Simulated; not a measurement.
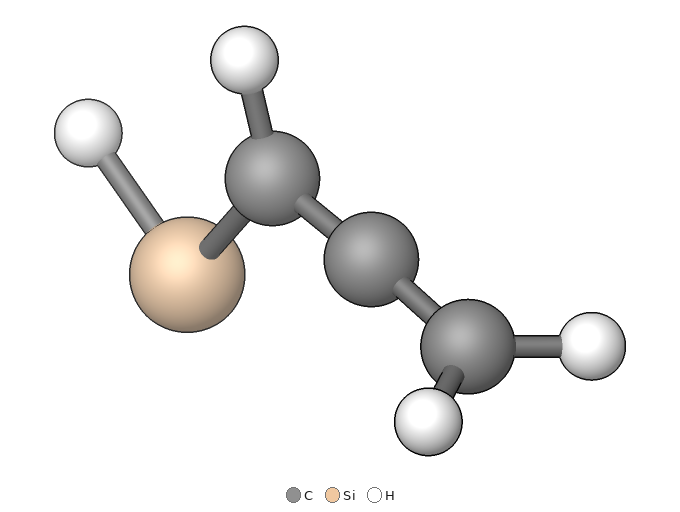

The geometry was computed by an optimisation with PBE-D4/def2-SVP. No frequency run is at hand to confirm it as a minimum. Method: RKS PBE-D4/def2-SVP.

What does the calculation give?

The species is C₃H₄Si.
- dipole moment: 1.65 D
- dispersion correction: −15.6 kJ/mol

Time and hardware: the run behind this (8 atoms in its input) needed 32 s of wall time on 2 threads of Arm Neoverse V2. The host was shared, so the time is rough. The program was a development build.
